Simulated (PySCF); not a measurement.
# Excited-state calculation, with input and output: C$_{4}$H$_{12}$AlSi (charge −1)

C$_{4}$H$_{12}$AlSi, charge −1, SMILES C=[C]([AlH3-])[SiH2]CC, computed with TDDFT PBE0/6-31++G**, vertical, gas phase, core orbitals frozen in the response (PySCF 2.14.0).

The geometry comes from this level: GFN2-xTB. It belongs to a series of runs on one base structure; here: PBE0/6-31++G**; 1 states.

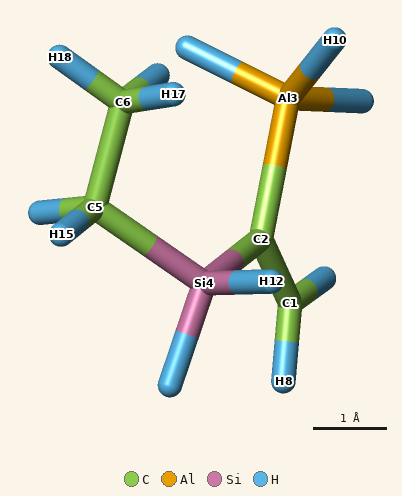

**Figure 1.** The structure (stick view, seen at a tilt; atoms are numbered from 1 in the order of the input). Sticks mark near contacts. Bond lengths as drawn: Al–C 2.08 Å, Al–H 1.61 to 1.62 Å, C–C 1.34 to 1.52 Å, C–H 1.09 Å, C–Si 1.87 to 1.91 Å and H–Si 1.48 to 1.49 Å.

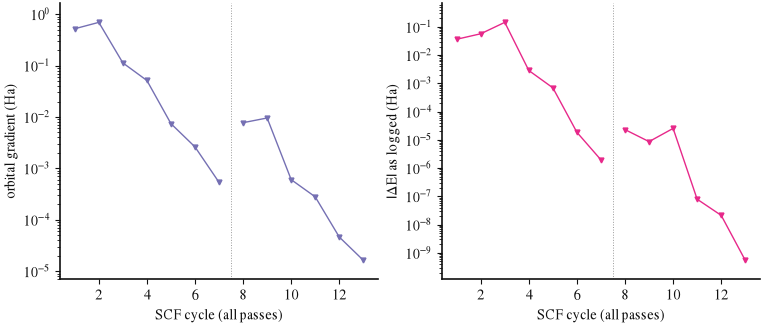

**Figure 2.** Convergence of the self-consistent field: orbital gradient and size of the energy change against the SCF cycle. The dotted line marks the change from a coarse to the final integration grid. The first 7 cycles use a coarse grid, the final grid takes over at cycle 8, and the field converges after 13 cycles in all.

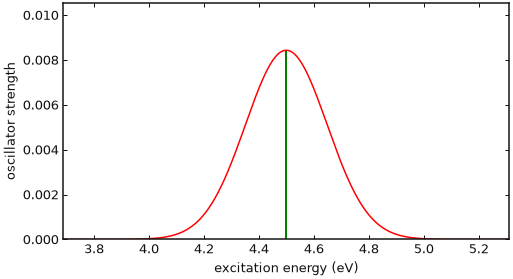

**Figure 3.** Computed excitations as sticks (degenerate states added up, dark ones marked on the axis), with a Gaussian envelope of 0.35 eV full width at half maximum, scaled to the tallest. Of the 1 states the lowest lies at 4.50 eV (f = 0.008); the strongest line is at 4.50 eV, or 276 nm (f = 0.008).

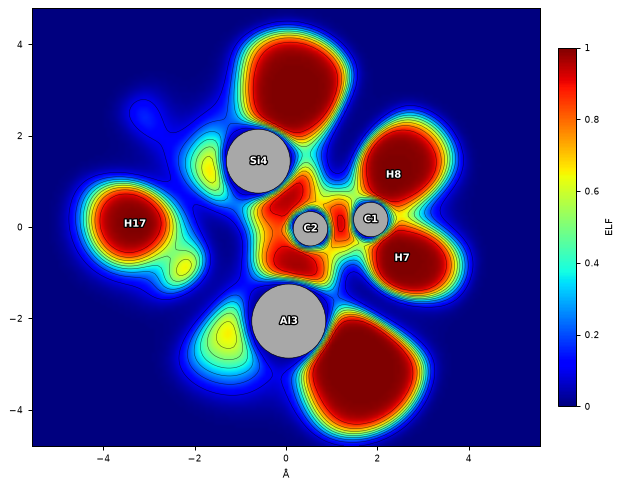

**Figure 4.** Electron localisation function on the plane of atoms H7, C1 and H8. Grey discs, where drawn, cover atomic cores. Atoms in the plane: C, Al, Si and H. C–C (1.34 Å): the ELF peaks at about 0.90 between the atoms; a double or triple bond. C–Si (1.87 Å): the ELF peaks at about 0.95 between the atoms, which marks a covalent bond.

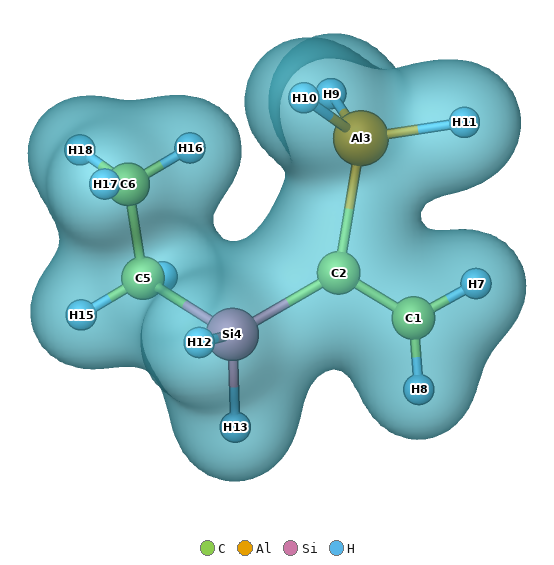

**Figure 5.** Isosurface of the total electron density at 0.1 e/Å³ (cyan), seen face on. At this value the surface is in one piece. On the grid the lowest density along these lines, outside the cores, is 2.3 e/Å³ (C–C, 1.34 Å), 0.82 e/Å³ (C–Si, 1.87 Å), 0.44 e/Å³ (C–Al, 2.08 Å) and 1.9 e/Å³ (C–H, 1.09 Å).

The input that produced these results follows, with the program's output.

### Input file
```
{"job": {"kind": "uv", "xc": "PBE0", "basis": "6-31++G**", "nstates": 1, "ntriplets": 5, "tda": false}, "charge": -1, "multiplicity": 1}
C     -2.279368     1.282715     0.028085
C     -1.183661     0.529555     0.164283
Al    -1.635283    -1.496403     0.194945
Si     0.480248     1.369844     0.309918
C      1.795530     0.468920    -0.733764
C      1.938199    -0.979254    -0.296778
H     -3.257439     0.813905    -0.046911
H     -2.299735     2.373439    -0.020163
H     -1.210266    -2.158716    -1.224203
H     -0.812008    -2.193188     1.397727
H     -3.220861    -1.655807     0.418364
H      0.981733     1.424536     1.702334
H      0.517552     2.792981    -0.129264
H      1.509993     0.495046    -1.787180
H      2.763777     0.974101    -0.661346
H      0.970367    -1.477568    -0.348153
H      2.286476    -1.033178     0.733386
H      2.645987    -1.524611    -0.926266
```

The first line tells a small driver script what to run in PySCF; the rest is the geometry in Å.

Command:
```bash
OMP_NUM_THREADS=1 python <driver script> task.json out
```

### Output
```
coarse grid: 15032 points
cycle   1  E = -691.0929513612  dE =  3.658e-02  |g| = 5.221e-01  |ddm| = 4.749e+00
cycle   2  E = -691.0356956641  dE =  5.726e-02  |g| = 6.948e-01  |ddm| = 4.397e+00
cycle   3  E = -691.1806511825  dE = -1.450e-01  |g| = 1.130e-01  |ddm| = 2.918e+00
cycle   4  E = -691.1835191271  dE = -2.868e-03  |g| = 5.137e-02  |ddm| = 3.681e-01
cycle   5  E = -691.1842169941  dE = -6.979e-04  |g| = 7.425e-03  |ddm| = 1.453e-01
cycle   6  E = -691.1842356035  dE = -1.861e-05  |g| = 2.619e-03  |ddm| = 5.161e-02
cycle   7  E = -691.1842375663  dE = -1.963e-06  |g| = 5.352e-04  |ddm| = 1.081e-02
final grid: 133112 points
cycle   8  E = -691.1191296201  dE = -2.319e-05  |g| = 7.755e-03  |ddm| = 1.930e-01
cycle   9  E = -691.1191209030  dE =  8.717e-06  |g| = 9.576e-03  |ddm| = 3.954e-02
cycle  10  E = -691.1191464794  dE = -2.558e-05  |g| = 6.042e-04  |ddm| = 2.766e-02
cycle  11  E = -691.1191465592  dE = -7.975e-08  |g| = 2.795e-04  |ddm| = 2.259e-03
cycle  12  E = -691.1191465805  dE = -2.138e-08  |g| = 4.619e-05  |ddm| = 8.923e-04
cycle  13  E = -691.1191465811  dE = -5.500e-10  |g| = 1.630e-05  |ddm| = 3.287e-04
converged SCF energy = -691.1191465811

Static polarisability (au): isotropic 124.240, principal 101.899 131.222 139.600

Singlet excitations
state   eV       nm        f      main configurations
  1   4.4996    275.5   0.00843   H->L 0.58, H->L+4 0.17, H->L+2 0.12

Triplet excitations (Tamm-Dancoff, eV): 4.0309 4.0916 4.5649 4.7204 4.8116
```

### Results in brief

| quantity | value |
| --- | --- |
| outcome | converged |
| total energy | −691.119147 hartree |
| HOMO | −2.60 eV |
| LUMO | 2.62 eV |
| mean polarisability | 124.24 a.u. |
| lowest singlet excitation | 4.50 eV |
| hardware | 1 CPU thread, shared host |
| wall time | 52 s |
| peak memory | 0.74 GiB |

Settings noted for this run: PBE0/6-31++G**; 1 states.

Hardware: one thread of Arm Neoverse N1. The machine was shared with other jobs.
